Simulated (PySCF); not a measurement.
Consider C7H8ClFSi.

Input file:

```
{"job": {"kind": "nmr", "xc": "PBE0", "basis": "pcSseg-1"}, "charge": 0, "multiplicity": 1}
C      3.667286     2.151606     1.151209
C      2.354141     2.006668     1.290296
Cl     1.553410     2.378173     2.795742
C      1.483784     1.558076     0.277210
C      0.702995     1.184349    -0.567120
Si    -0.449818     0.606574    -1.893419
F      0.458642     0.376444    -3.211037
C     -1.210133    -1.052991    -1.475835
C     -1.905141    -1.322916    -0.376679
C     -2.522398    -2.641534    -0.060205
H      4.141557     1.916694     0.214577
H      4.287524     2.502225     1.955948
H     -1.381927     1.665253    -2.260683
H     -1.081127    -1.847086    -2.203590
H     -2.054058    -0.553838     0.371051
H     -2.123028    -3.025355     0.878534
H     -3.599732    -2.530623     0.064539
H     -2.330735    -3.365403    -0.848837
```

Command:

```sh
OMP_NUM_THREADS=1 python probes_run.py task.json out
```

Geometry: GFN2-xTB.

Theory: PySCF, PBE0/pcSseg-1, SCF density, gas phase, non-relativistic.

> What will maps of the electron density and electron localisation function show?

C–C (1.21 Å): ρ at the midpoint is about 2.7 e/Å³; the ELF peaks at about 0.85 between the atoms; a short, multiple covalent bond.
Si–F (1.62 Å): ρ is about 1 e/Å³ halfway; the ELF peaks at about 0.85 in the valence shell of F, 0.6 Å from its nucleus, and is about 0.50 at the midpoint.
C–Cl (1.75 Å): ρ at the midpoint is about 1.4 e/Å³; the ELF peaks at about 0.90 between the atoms; a covalent bond.
C–Si (1.85 Å): ρ at the midpoint is about 0.93 e/Å³; the ELF peaks at about 0.95 between the atoms: localised, covalent bonding.

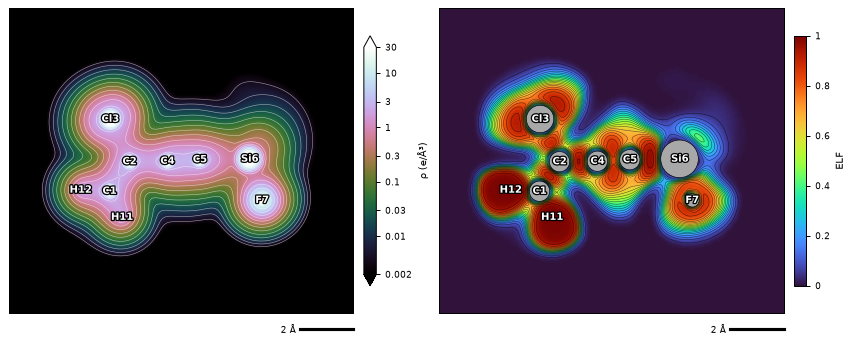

Computed electron density and electron localisation function on the plane of atoms C2, C1 and H12, in this order. Grey discs cover the atomic cores in the ELF map. 

Run time: the PBE0/pcSseg-1 NMR shielding run behind this (18 atoms in its input) took 1.9 min of wall time on one thread of Arm Neoverse N1, with a peak memory of 1 GiB. The host was shared with other jobs.
